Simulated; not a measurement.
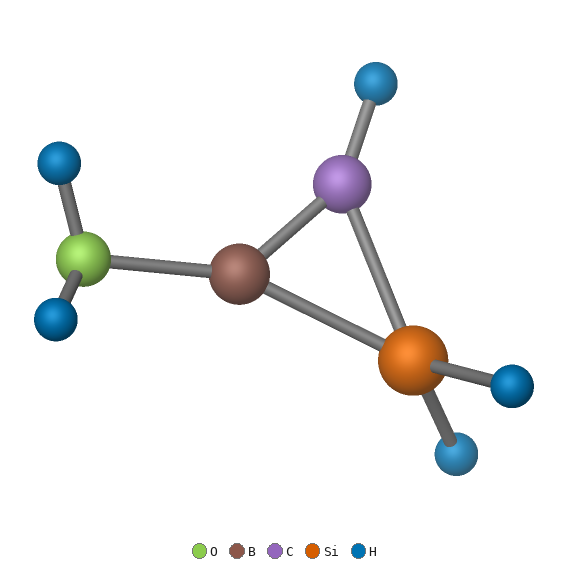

A ball-and-stick model of a molecule.

What is the molecular formula?

CH5BOSi, 9 atoms: 1 carbon, 5 hydrogen, 1 boron, 1 oxygen and 1 silicon.

Count the bonded pairs by element.

2 Si–H, 2 O–H, 1 B–O, 1 C–B, 1 C–Si, 1 C–H, 1 B–Si. Sticks follow a distance rule.

What is the point group of this geometry?

C1.

More results for the same structure follow; atom numbers are the same in all pictures, views and colours differ. The geometry was computed by an optimisation with PBE0-D4/def2-TZVP. No frequency run is at hand to confirm it as a minimum.

Electronic properties

No frequency run is at hand to confirm it as a minimum. Method: RKS PBE0-D4/def2-TZVPP.

Computed properties:

- HOMO energy (Kohn–Sham orbital): −5.94 eV
- LUMO energy (Kohn–Sham orbital): −1.05 eV
- HOMO–LUMO gap: 4.89 eV
- dispersion correction: −12.7 kJ/mol

Dipole moment

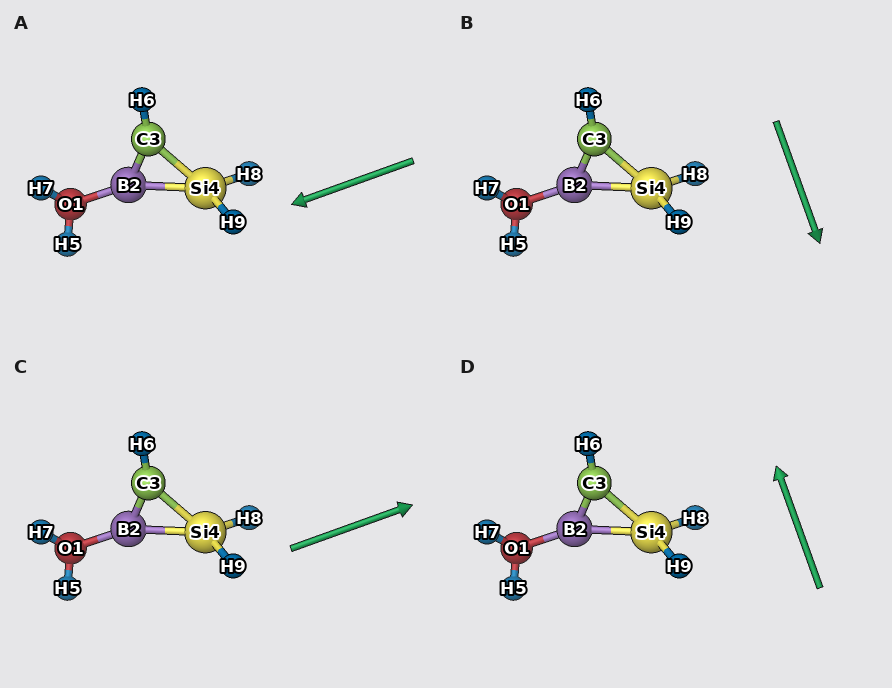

The same molecule four times, each with an arrow. No frequency run is at hand to confirm it as a minimum. Method: RKS PBE0-D4/def2-TZVP.

Which arrow points along the dipole moment, from the negative to the positive end?

A. The dipole moment is 6.43 D; it points from the side of H8 to the side of H5, H7 (the outermost atoms at the two ends).

Charges

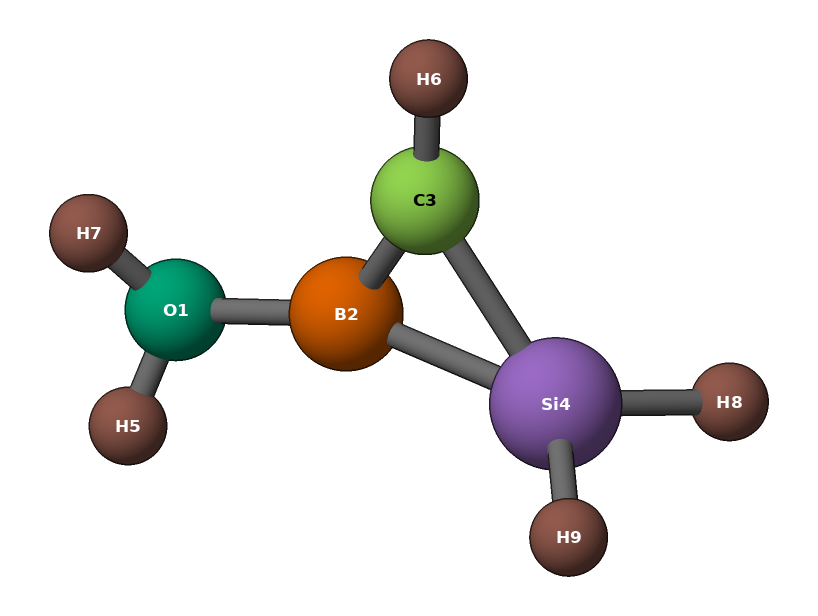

The questions are on Mulliken charges. No frequency run is at hand to confirm it as a minimum. Method: RKS PBE0-D4/def2-TZVP.

Give the Mulliken charges atom by atom.

```json
{"atom": "O1", "value (e)": "−0.36"}
{"atom": "B2", "value (e)": "−0.17"}
{"atom": "C3", "value (e)": "−0.28"}
{"atom": "Si4", "value (e)": "0.02"}
{"atom": "H5", "value (e)": "0.39"}
{"atom": "H6", "value (e)": "0.13"}
{"atom": "H7", "value (e)": "0.38"}
{"atom": "H8", "value (e)": "−0.05"}
{"atom": "H9", "value (e)": "−0.05"}
```

Mulliken values depend strongly on the basis set and can even reverse the polarity of a bond.

Wall time of the runs with 9 atoms in the input: PBE0-D4/def2-TZVPP, 2.6 s; PBE0-D4/def2-TZVP, 25 s. They ran on 2 threads of Arm Neoverse V2. Launch command: `dft run in.yaml --threads 2 --pin off --events-out ev --progress --plain --max-ram 4352MiB`. Each time covers all that its run computed. The hosts were shared with other jobs. The program was a development build.
